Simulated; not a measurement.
**Molecular dynamics, with input and output: C₂H₆O₂Si (part 1 of 3)**

- system: C₂H₆O₂Si
- method: RKS PBE-D4/def2-SVP

It belongs to a series of runs on one base structure; here: dynamics from the highest image of the converged band. Figures and captions count atoms from 1; the log counts them from 0 in places.

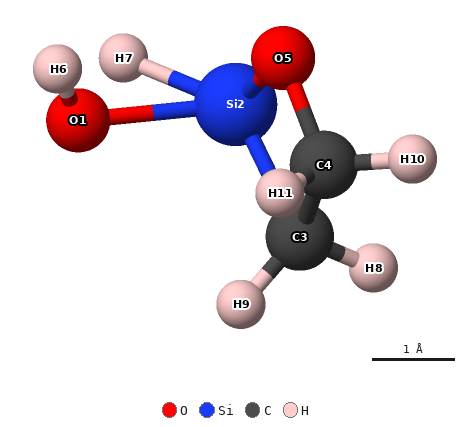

Figure 1. The structure as given in the input (ball-and-stick view, seen at a tilt; atoms are numbered from 1 in the order of the input).

## Results in brief

```tsv
quantity	value
outcome	finished
mean temperature over the second half	1400 K
trajectory	200 steps, 100 fs
ensemble	nve
temperature in the input	300.0 K
time step	0.5 fs
potential energy (last step)	−14124.9285 eV
mean-field energy (last step)	−14124.7100 eV
largest force (length of the vector) (last step)	3.705 eV/Å
hardware	2 threads of Arm Neoverse V1, 24 GiB of memory available, shared host
wall time	6.6 min (CPU time 13 min)
peak memory	0.14 GiB
```

So short a trajectory is not equilibrated.

## Input file
```yaml
crystal:
  periodic: [false, false, false]
  atoms:
    - { symbol: O, position_ang: [-1.513259, 1.200626, 1.076493] }
    - { symbol: Si, position_ang: [-0.587572, 0.816679, -0.596141] }
    - { symbol: C, position_ang: [-0.179336, -1.055641, -0.546857] }
    - { symbol: C, position_ang: [1.226989, -0.558931, -0.124749] }
    - { symbol: O, position_ang: [1.081422, 0.886487, -0.180158] }
    - { symbol: H, position_ang: [-0.896552, 1.736618, 1.625623] }
    - { symbol: H, position_ang: [-1.667569, 1.903605, -0.040662] }
    - { symbol: H, position_ang: [-0.209137, -1.604264, -1.508128] }
    - { symbol: H, position_ang: [-0.73731, -1.62577, 0.221741] }
    - { symbol: H, position_ang: [2.039462, -0.882816, -0.811427] }
    - { symbol: H, position_ang: [1.508262, -0.873693, 0.905064] }
basis:
  gaussian: { orbitals: def2-SVP }
hamiltonian:
  xc: pbe
  dispersion: d4
md:
  timestep: 0.5
  n_steps: 200
  ensemble: nve
  temperature: 300.0
  initial_velocities: maxwell_boltzmann
  seed: 5486
```

Launch command:
```bash
dft run input.yaml --threads 2 --pin off --max-ram 3072MiB --backend cpu --events-out ev --progress --plain --runs-dir out
```

## What the program printed
```
Engine: dft, aarch64-unknown-linux-gnu
Functional definition: PBE
  parameter kappa = 0.804
  parameter beta = 0.06672455060314922
  exchange = pbe_x(kappa = kappa, mu = beta*pi^2/3)
  correlation = pbe_c(beta = beta)
1146 factors; their error is unknown
mean field evaluation 1: about -14110.5095 eV, gradient 7.8e1 eV
mean field evaluation 2: about -14056.4240 eV, gradient 1.7e2 eV
mean field evaluation 4: about -14122.4524 eV, gradient 2.1e1 eV
mean field evaluation 8: about -14123.6167 eV, gradient 1.3e-1 eV
mean field evaluation 16: about -14123.5479 eV, gradient 1.9e-3 eV
mean field -14123.54792311 eV, -519.0308128895 hartree, gradient 2.5e-5 eV, S^2 0.000000; 0 other end points of the search recorded, 0 dependent functions left out
the calculation of the forces begins
reference -14123.54795642 eV, -519.0308141140 hartree; 24, 24 occupied and 80, 80 virtual orbitals, 1146 factors
md step     0: t =     0.00 fs  T =   300.0 K  F+E_penalty+E_count = -14123.76392843 eV  E_kin = 0.349002 eV  conserved = -14123.41492644 eV  (29 SCF iters)
these checks for a lower state are left out or cut short: starts, cluster_reference, orbital_swaps, neighbouring_geometries, increment
1146 factors; their error is unknown
mean field -14123.54427660 eV, -519.0306788829 hartree, gradient 9.0e-6 eV, S^2 0.000000; 0 other end points of the search recorded, 0 dependent functions left out
the calculation of the forces begins
reference -14123.54430988 eV, -519.0306801059 hartree; 24, 24 occupied and 80, 80 virtual orbitals, 1146 factors
md step     1: t =     0.50 fs  T =   297.0 K  F+E_penalty+E_count = -14123.76038195 eV  E_kin = 0.345516 eV  conserved = -14123.41486549 eV  (34 SCF iters)
[... from here on the SCF iterations and repeated set-up lines of each step are left out, up to the last step ...]
md step     2: t =     1.00 fs  T =   288.7 K  F+E_penalty+E_count = -14123.75057027 eV  E_kin = 0.335868 eV  conserved = -14123.41470209 eV  (34 SCF iters)
md step     3: t =     1.50 fs  T =   277.2 K  F+E_penalty+E_count = -14123.73702668 eV  E_kin = 0.322533 eV  conserved = -14123.41449398 eV  (34 SCF iters)
md step     4: t =     2.00 fs  T =   265.3 K  F+E_penalty+E_count = -14123.72296264 eV  E_kin = 0.308640 eV  conserved = -14123.41432234 eV  (34 SCF iters)
md step     5: t =     2.50 fs  T =   255.1 K  F+E_penalty+E_count = -14123.71104169 eV  E_kin = 0.296794 eV  conserved = -14123.41424752 eV  (34 SCF iters)
md step     6: t =     3.00 fs  T =   247.7 K  F+E_penalty+E_count = -14123.70245533 eV  E_kin = 0.288177 eV  conserved = -14123.41427822 eV  (34 SCF iters)
md step     7: t =     3.50 fs  T =   242.8 K  F+E_penalty+E_count = -14123.69678596 eV  E_kin = 0.282417 eV  conserved = -14123.41436865 eV  (34 SCF iters)
md step     8: t =     4.00 fs  T =   239.2 K  F+E_penalty+E_count = -14123.69268871 eV  E_kin = 0.278239 eV  conserved = -14123.41444984 eV  (34 SCF iters)
md step     9: t =     4.50 fs  T =   235.9 K  F+E_penalty+E_count = -14123.68894419 eV  E_kin = 0.274478 eV  conserved = -14123.41446661 eV  (34 SCF iters)
md step    10: t =     5.00 fs  T =   232.9 K  F+E_penalty+E_count = -14123.68531864 eV  E_kin = 0.270920 eV  conserved = -14123.41439881 eV  (34 SCF iters)
md step    11: t =     5.50 fs  T =   230.9 K  F+E_penalty+E_count = -14123.68289599 eV  E_kin = 0.268635 eV  conserved = -14123.41426073 eV  (34 SCF iters)
md step    12: t =     6.00 fs  T =   231.9 K  F+E_penalty+E_count = -14123.68387705 eV  E_kin = 0.269790 eV  conserved = -14123.41408709 eV  (34 SCF iters)
md step    13: t =     6.50 fs  T =   238.2 K  F+E_penalty+E_count = -14123.69104661 eV  E_kin = 0.277129 eV  conserved = -14123.41391743 eV  (34 SCF iters)
md step    14: t =     7.00 fs  T =   252.2 K  F+E_penalty+E_count = -14123.70714708 eV  E_kin = 0.293361 eV  conserved = -14123.41378578 eV  (33 SCF iters)
md step    15: t =     7.50 fs  T =   275.6 K  F+E_penalty+E_count = -14123.73433735 eV  E_kin = 0.320624 eV  conserved = -14123.41371345 eV  (33 SCF iters)
md step    16: t =     8.00 fs  T =   309.6 K  F+E_penalty+E_count = -14123.77385631 eV  E_kin = 0.360151 eV  conserved = -14123.41370528 eV  (33 SCF iters)
md step    17: t =     8.50 fs  T =   354.3 K  F+E_penalty+E_count = -14123.82596211 eV  E_kin = 0.412216 eV  conserved = -14123.41374588 eV  (31 SCF iters)
md step    18: t =     9.00 fs  T =   409.5 K  F+E_penalty+E_count = -14123.89018157 eV  E_kin = 0.476377 eV  conserved = -14123.41380421 eV  (32 SCF iters, 3 dispersion substeps)
md step    19: t =     9.50 fs  T =   474.5 K  F+E_penalty+E_count = -14123.96580598 eV  E_kin = 0.551962 eV  conserved = -14123.41384376 eV  (34 SCF iters, 3 dispersion substeps)
md step    20: t =    10.00 fs  T =   548.9 K  F+E_penalty+E_count = -14124.05245149 eV  E_kin = 0.638609 eV  conserved = -14123.41384243 eV  (33 SCF iters, 3 dispersion substeps)
md step    21: t =    10.50 fs  T =   633.2 K  F+E_penalty+E_count = -14124.15039510 eV  E_kin = 0.736587 eV  conserved = -14123.41380812 eV  (33 SCF iters, 3 dispersion substeps)
md step    22: t =    11.00 fs  T =   727.8 K  F+E_penalty+E_count = -14124.26045352 eV  E_kin = 0.846675 eV  conserved = -14123.41377893 eV  (33 SCF iters, 3 dispersion substeps)
md step    23: t =    11.50 fs  T =   833.5 K  F+E_penalty+E_count = -14124.38341601 eV  E_kin = 0.969612 eV  conserved = -14123.41380432 eV  (33 SCF iters, 3 dispersion substeps)
md step    24: t =    12.00 fs  T =   950.2 K  F+E_penalty+E_count = -14124.51932511 eV  E_kin = 1.105404 eV  conserved = -14123.41392067 eV  (32 SCF iters, 3 dispersion substeps)
md step    25: t =    12.50 fs  T =  1076.9 K  F+E_penalty+E_count = -14124.66696385 eV  E_kin = 1.252820 eV  conserved = -14123.41414380 eV  (31 SCF iters, 3 dispersion substeps)
md step    26: t =    13.00 fs  T =  1211.3 K  F+E_penalty+E_count = -14124.82367507 eV  E_kin = 1.409199 eV  conserved = -14123.41447599 eV  (31 SCF iters, 3 dispersion substeps)
md step    27: t =    13.50 fs  T =  1350.0 K  F+E_penalty+E_count = -14124.98539707 eV  E_kin = 1.570486 eV  conserved = -14123.41491129 eV  (31 SCF iters, 3 dispersion substeps)
md step    28: t =    14.00 fs  T =  1488.3 K  F+E_penalty+E_count = -14125.14680244 eV  E_kin = 1.731377 eV  conserved = -14123.41542531 eV  (31 SCF iters, 3 dispersion substeps)
md step    29: t =    14.50 fs  T =  1620.9 K  F+E_penalty+E_count = -14125.30162511 eV  E_kin = 1.885658 eV  conserved = -14123.41596696 eV  (30 SCF iters, 3 dispersion substeps)
md step    30: t =    15.00 fs  T =  1742.2 K  F+E_penalty+E_count = -14125.44328443 eV  E_kin = 2.026816 eV  conserved = -14123.41646802 eV  (30 SCF iters, 3 dispersion substeps)
md step    31: t =    15.50 fs  T =  1847.1 K  F+E_penalty+E_count = -14125.56571191 eV  E_kin = 2.148844 eV  conserved = -14123.41686831 eV  (30 SCF iters, 3 dispersion substeps)
md step    32: t =    16.00 fs  T =  1931.5 K  F+E_penalty+E_count = -14125.66410087 eV  E_kin = 2.246966 eV  conserved = -14123.41713511 eV  (31 SCF iters, 3 dispersion substeps)
md step    33: t =    16.50 fs  T =  1992.6 K  F+E_penalty+E_count = -14125.73534943 eV  E_kin = 2.318087 eV  conserved = -14123.41726271 eV  (30 SCF iters, 3 dispersion substeps)
md step    34: t =    17.00 fs  T =  2029.4 K  F+E_penalty+E_count = -14125.77818114 eV  E_kin = 2.360920 eV  conserved = -14123.41726146 eV  (31 SCF iters, 3 dispersion substeps)
md step    35: t =    17.50 fs  T =  2042.3 K  F+E_penalty+E_count = -14125.79306665 eV  E_kin = 2.375921 eV  conserved = -14123.41714583 eV  (30 SCF iters, 3 dispersion substeps)
md step    36: t =    18.00 fs  T =  2033.1 K  F+E_penalty+E_count = -14125.78208722 eV  E_kin = 2.365155 eV  conserved = -14123.41693209 eV  (30 SCF iters, 3 dispersion substeps)
md step    37: t =    18.50 fs  T =  2004.7 K  F+E_penalty+E_count = -14125.74874826 eV  E_kin = 2.332104 eV  conserved = -14123.41664412 eV  (29 SCF iters, 3 dispersion substeps)
md step    38: t =    19.00 fs  T =  1961.0 K  F+E_penalty+E_count = -14125.69761410 eV  E_kin = 2.281292 eV  conserved = -14123.41632221 eV  (30 SCF iters, 3 dispersion substeps)
md step    39: t =    19.50 fs  T =  1906.2 K  F+E_penalty+E_count = -14125.63361175 eV  E_kin = 2.217588 eV  conserved = -14123.41602344 eV  (30 SCF iters, 3 dispersion substeps)
md step    40: t =    20.00 fs  T =  1844.1 K  F+E_penalty+E_count = -14125.56108476 eV  E_kin = 2.145282 eV  conserved = -14123.41580240 eV  (30 SCF iters, 3 dispersion substeps)
md step    41: t =    20.50 fs  T =  1777.1 K  F+E_penalty+E_count = -14125.48301940 eV  E_kin = 2.067336 eV  conserved = -14123.41568294 eV  (31 SCF iters, 3 dispersion substeps)
md step    42: t =    21.00 fs  T =  1706.5 K  F+E_penalty+E_count = -14125.40085045 eV  E_kin = 1.985206 eV  conserved = -14123.41564428 eV  (31 SCF iters, 3 dispersion substeps)
md step    43: t =    21.50 fs  T =  1632.6 K  F+E_penalty+E_count = -14125.31490690 eV  E_kin = 1.899282 eV  conserved = -14123.41562469 eV  (30 SCF iters, 3 dispersion substeps)
md step    44: t =    22.00 fs  T =  1555.7 K  F+E_penalty+E_count = -14125.22534064 eV  E_kin = 1.809785 eV  conserved = -14123.41555581 eV  (30 SCF iters, 3 dispersion substeps)
md step    45: t =    22.50 fs  T =  1476.5 K  F+E_penalty+E_count = -14125.13312689 eV  E_kin = 1.717728 eV  conserved = -14123.41539853 eV  (30 SCF iters, 3 dispersion substeps)
md step    46: t =    23.00 fs  T =  1397.2 K  F+E_penalty+E_count = -14125.04062746 eV  E_kin = 1.625465 eV  conserved = -14123.41516293 eV  (31 SCF iters, 3 dispersion substeps)
md step    47: t =    23.50 fs  T =  1320.8 K  F+E_penalty+E_count = -14124.95142621 eV  E_kin = 1.536527 eV  conserved = -14123.41489904 eV  (31 SCF iters, 3 dispersion substeps)
md step    48: t =    24.00 fs  T =  1250.6 K  F+E_penalty+E_count = -14124.86955502 eV  E_kin = 1.454884 eV  conserved = -14123.41467097 eV  (30 SCF iters, 3 dispersion substeps)
md step    49: t =    24.50 fs  T =  1189.7 K  F+E_penalty+E_count = -14124.79850175 eV  E_kin = 1.383972 eV  conserved = -14123.41452977 eV  (30 SCF iters, 3 dispersion substeps)
md step    50: t =    25.00 fs  T =  1139.8 K  F+E_penalty+E_count = -14124.74042649 eV  E_kin = 1.325931 eV  conserved = -14123.41449524 eV  (30 SCF iters, 3 dispersion substeps)
md step    51: t =    25.50 fs  T =  1101.4 K  F+E_penalty+E_count = -14124.69585154 eV  E_kin = 1.281295 eV  conserved = -14123.41455663 eV  (30 SCF iters, 3 dispersion substeps)
md step    52: t =    26.00 fs  T =  1073.8 K  F+E_penalty+E_count = -14124.66382626 eV  E_kin = 1.249145 eV  conserved = -14123.41468159 eV  (30 SCF iters, 3 dispersion substeps)
md step    53: t =    26.50 fs  T =  1055.2 K  F+E_penalty+E_count = -14124.64243462 eV  E_kin = 1.227606 eV  conserved = -14123.41482874 eV  (30 SCF iters, 3 dispersion substeps)
md step    54: t =    27.00 fs  T =  1044.0 K  F+E_penalty+E_count = -14124.62954559 eV  E_kin = 1.214582 eV  conserved = -14123.41496323 eV  (30 SCF iters, 3 dispersion substeps)
md step    55: t =    27.50 fs  T =  1038.7 K  F+E_penalty+E_count = -14124.62345866 eV  E_kin = 1.208377 eV  conserved = -14123.41508133 eV  (31 SCF iters, 3 dispersion substeps)
md step    56: t =    28.00 fs  T =  1038.0 K  F+E_penalty+E_count = -14124.62271554 eV  E_kin = 1.207498 eV  conserved = -14123.41521798 eV  (31 SCF iters, 3 dispersion substeps)
md step    57: t =    28.50 fs  T =  1040.0 K  F+E_penalty+E_count = -14124.62534383 eV  E_kin = 1.209917 eV  conserved = -14123.41542636 eV  (31 SCF iters, 3 dispersion substeps)
md step    58: t =    29.00 fs  T =  1042.2 K  F+E_penalty+E_count = -14124.62825007 eV  E_kin = 1.212485 eV  conserved = -14123.41576515 eV  (30 SCF iters, 3 dispersion substeps)
md step    59: t =    29.50 fs  T =  1040.4 K  F+E_penalty+E_count = -14124.62661252 eV  E_kin = 1.210348 eV  conserved = -14123.41626417 eV  (30 SCF iters, 3 dispersion substeps)
md step    60: t =    30.00 fs  T =  1028.7 K  F+E_penalty+E_count = -14124.61357748 eV  E_kin = 1.196699 eV  conserved = -14123.41687828 eV  (31 SCF iters, 3 dispersion substeps)
md step    61: t =    30.50 fs  T =  1000.2 K  F+E_penalty+E_count = -14124.58105533 eV  E_kin = 1.163599 eV  conserved = -14123.41745607 eV  (31 SCF iters, 3 dispersion substeps)
md step    62: t =    31.00 fs  T =   949.3 K  F+E_penalty+E_count = -14124.52209557 eV  E_kin = 1.104346 eV  conserved = -14123.41774960 eV  (31 SCF iters, 3 dispersion substeps)
md step    63: t =    31.50 fs  T =   874.3 K  F+E_penalty+E_count = -14124.43464091 eV  E_kin = 1.017166 eV  conserved = -14123.41747487 eV  (31 SCF iters, 3 dispersion substeps)
md step    64: t =    32.00 fs  T =   781.6 K  F+E_penalty+E_count = -14124.32567201 eV  E_kin = 0.909240 eV  conserved = -14123.41643183 eV  (31 SCF iters, 3 dispersion substeps)
md step    65: t =    32.50 fs  T =   686.9 K  F+E_penalty+E_count = -14124.21377615 eV  E_kin = 0.799072 eV  conserved = -14123.41470433 eV  (32 SCF iters, 3 dispersion substeps)
md step    66: t =    33.00 fs  T =   614.1 K  F+E_penalty+E_count = -14124.12727239 eV  E_kin = 0.714465 eV  conserved = -14123.41280788 eV  (32 SCF iters, 3 dispersion substeps)
md step    67: t =    33.50 fs  T =   588.3 K  F+E_penalty+E_count = -14124.09601675 eV  E_kin = 0.684444 eV  conserved = -14123.41157240 eV  (32 SCF iters, 3 dispersion substeps)
md step    68: t =    34.00 fs  T =   625.2 K  F+E_penalty+E_count = -14124.13897729 eV  E_kin = 0.727303 eV  conserved = -14123.41167393 eV  (32 SCF iters, 3 dispersion substeps)
md step    69: t =    34.50 fs  T =   723.2 K  F+E_penalty+E_count = -14124.25441445 eV  E_kin = 0.841274 eV  conserved = -14123.41314042 eV  (32 SCF iters, 3 dispersion substeps)
md step    70: t =    35.00 fs  T =   863.3 K  F+E_penalty+E_count = -14124.41958923 eV  E_kin = 1.004274 eV  conserved = -14123.41531545 eV  (31 SCF iters, 3 dispersion substeps)
md step    71: t =    35.50 fs  T =  1017.0 K  F+E_penalty+E_count = -14124.60042415 eV  E_kin = 1.183100 eV  conserved = -14123.41732390 eV  (31 SCF iters, 3 dispersion substeps)
md step    72: t =    36.00 fs  T =  1157.0 K  F+E_penalty+E_count = -14124.76452929 eV  E_kin = 1.345948 eV  conserved = -14123.41858141 eV  (31 SCF iters, 3 dispersion substeps)
md step    73: t =    36.50 fs  T =  1264.7 K  F+E_penalty+E_count = -14124.89025547 eV  E_kin = 1.471291 eV  conserved = -14123.41896452 eV  (31 SCF iters, 3 dispersion substeps)
md step    74: t =    37.00 fs  T =  1332.7 K  F+E_penalty+E_count = -14124.96905016 eV  E_kin = 1.550374 eV  conserved = -14123.41867654 eV  (31 SCF iters, 3 dispersion substeps)
md step    75: t =    37.50 fs  T =  1362.3 K  F+E_penalty+E_count = -14125.00282919 eV  E_kin = 1.584799 eV  conserved = -14123.41803046 eV  (31 SCF iters, 3 dispersion substeps)
md step    76: t =    38.00 fs  T =  1360.0 K  F+E_penalty+E_count = -14124.99945385 eV  E_kin = 1.582151 eV  conserved = -14123.41730252 eV  (31 SCF iters, 3 dispersion substeps)
md step    77: t =    38.50 fs  T =  1334.1 K  F+E_penalty+E_count = -14124.96862908 eV  E_kin = 1.551970 eV  conserved = -14123.41665912 eV  (31 SCF iters, 3 dispersion substeps)
md step    78: t =    39.00 fs  T =  1292.2 K  F+E_penalty+E_count = -14124.91939280 eV  E_kin = 1.503240 eV  conserved = -14123.41615327 eV  (31 SCF iters, 3 dispersion substeps)
md step    79: t =    39.50 fs  T =  1240.7 K  F+E_penalty+E_count = -14124.85917014 eV  E_kin = 1.443396 eV  conserved = -14123.41577388 eV  (31 SCF iters, 3 dispersion substeps)
md step    80: t =    40.00 fs  T =  1184.3 K  F+E_penalty+E_count = -14124.79320067 eV  E_kin = 1.377728 eV  conserved = -14123.41547314 eV  (31 SCF iters, 3 dispersion substeps)
md step    81: t =    40.50 fs  T =  1125.7 K  F+E_penalty+E_count = -14124.72476160 eV  E_kin = 1.309588 eV  conserved = -14123.41517409 eV  (31 SCF iters, 3 dispersion substeps)
md step    82: t =    41.00 fs  T =  1068.3 K  F+E_penalty+E_count = -14124.65768355 eV  E_kin = 1.242801 eV  conserved = -14123.41488266 eV  (32 SCF iters, 3 dispersion substeps)
md step    83: t =    41.50 fs  T =  1016.0 K  F+E_penalty+E_count = -14124.59657199 eV  E_kin = 1.181930 eV  conserved = -14123.41464151 eV  (32 SCF iters, 3 dispersion substeps)
md step    84: t =    42.00 fs  T =   972.1 K  F+E_penalty+E_count = -14124.54530847 eV  E_kin = 1.130836 eV  conserved = -14123.41447216 eV  (31 SCF iters, 3 dispersion substeps)
md step    85: t =    42.50 fs  T =   938.8 K  F+E_penalty+E_count = -14124.50652545 eV  E_kin = 1.092144 eV  conserved = -14123.41438166 eV  (31 SCF iters, 3 dispersion substeps)
md step    86: t =    43.00 fs  T =   917.4 K  F+E_penalty+E_count = -14124.48159346 eV  E_kin = 1.067234 eV  conserved = -14123.41435990 eV  (32 SCF iters, 3 dispersion substeps)
md step    87: t =    43.50 fs  T =   908.1 K  F+E_penalty+E_count = -14124.47083057 eV  E_kin = 1.056450 eV  conserved = -14123.41438063 eV  (32 SCF iters, 3 dispersion substeps)
md step    88: t =    44.00 fs  T =   910.8 K  F+E_penalty+E_count = -14124.47393128 eV  E_kin = 1.059525 eV  conserved = -14123.41440632 eV  (32 SCF iters, 3 dispersion substeps)
md step    89: t =    44.50 fs  T =   925.0 K  F+E_penalty+E_count = -14124.49054831 eV  E_kin = 1.076147 eV  conserved = -14123.41440086 eV  (32 SCF iters, 3 dispersion substeps)
md step    90: t =    45.00 fs  T =   951.1 K  F+E_penalty+E_count = -14124.52084595 eV  E_kin = 1.106501 eV  conserved = -14123.41434494 eV  (32 SCF iters, 3 dispersion substeps)
md step    91: t =    45.50 fs  T =   989.9 K  F+E_penalty+E_count = -14124.56579258 eV  E_kin = 1.151543 eV  conserved = -14123.41424932 eV  (31 SCF iters, 3 dispersion substeps)
md step    92: t =    46.00 fs  T =  1042.5 K  F+E_penalty+E_count = -14124.62698125 eV  E_kin = 1.212821 eV  conserved = -14123.41416042 eV  (32 SCF iters, 3 dispersion substeps)
md step    93: t =    46.50 fs  T =  1110.4 K  F+E_penalty+E_count = -14124.70588184 eV  E_kin = 1.291732 eV  conserved = -14123.41414987 eV  (32 SCF iters, 3 dispersion substeps)
md step    94: t =    47.00 fs  T =  1193.4 K  F+E_penalty+E_count = -14124.80265648 eV  E_kin = 1.388369 eV  conserved = -14123.41428796 eV  (32 SCF iters, 3 dispersion substeps)
md step    95: t =    47.50 fs  T =  1289.8 K  F+E_penalty+E_count = -14124.91504043 eV  E_kin = 1.500439 eV  conserved = -14123.41460105 eV  (32 SCF iters, 3 dispersion substeps)
md step    96: t =    48.00 fs  T =  1395.5 K  F+E_penalty+E_count = -14125.03846573 eV  E_kin = 1.623416 eV  conserved = -14123.41504970 eV  (31 SCF iters, 3 dispersion substeps)
md step    97: t =    48.50 fs  T =  1505.8 K  F+E_penalty+E_count = -14125.16732825 eV  E_kin = 1.751704 eV  conserved = -14123.41562462 eV  (31 SCF iters, 3 dispersion substeps)
md step    98: t =    49.00 fs  T =  1614.0 K  F+E_penalty+E_count = -14125.29395303 eV  E_kin = 1.877636 eV  conserved = -14123.41631745 eV  (33 SCF iters, 3 dispersion substeps)
md step    99: t =    49.50 fs  T =  1711.5 K  F+E_penalty+E_count = -14125.40809905 eV  E_kin = 1.991000 eV  conserved = -14123.41709938 eV  (33 SCF iters, 3 dispersion substeps)
md step   100: t =    50.00 fs  T =  1788.4 K  F+E_penalty+E_count = -14125.49841808 eV  E_kin = 2.080483 eV  conserved = -14123.41793477 eV  (33 SCF iters, 3 dispersion substeps)
```
